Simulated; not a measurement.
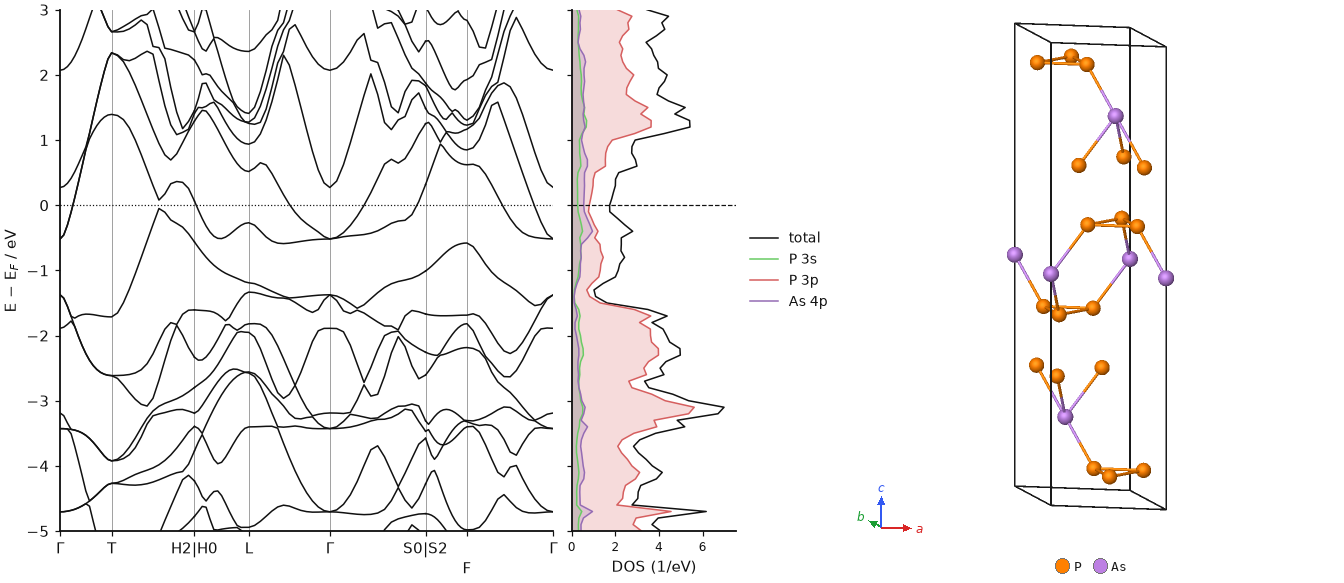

Band structure and density of states, beside the structure. Energies are counted from the Fermi level. The partial curves are projected on Löwdin-orthogonalised atomic shells.

Structure: AsP6, space group R-3m, 7 atoms in the cell; a = 7.42 Å, b = 7.42 Å, c = 7.42 Å, α = 40.33°, β = 40.33°, γ = 40.33°.

Level of theory: DFT PBE, scalar-relativistic, plane waves, PAW, no spin polarisation, 12×12×12 k mesh.

**Is there a gap at the Fermi level?**

A metal: 2 bands cross the Fermi level along this path.

**Which levels at F lie nearest to the Fermi level?**

At F the nearest levels lie 0.58 eV below and 0.62 eV above the Fermi level.

**What is the density of states at the Fermi level?**

The density of states at the Fermi level is about 1.9 per eV and cell (mean within 0.25 eV), or 0.27 per atom.

**What carries the states at the Fermi level?**

By projected weight, the states within 0.3 eV of the Fermi level are P 3p (45 %), As 4p (35 %) and P 3s (15 %).

The structure is an invented one, so it need not be a known or stable phase.

Run time: the PBE single point behind this (7 atoms in its input) took 2.7 min (wall time) on one thread of Intel Xeon Platinum 8488C (Sapphire Rapids), with a peak memory of 1.5 GiB. The host was shared, so the time is rough. The program was a development build.
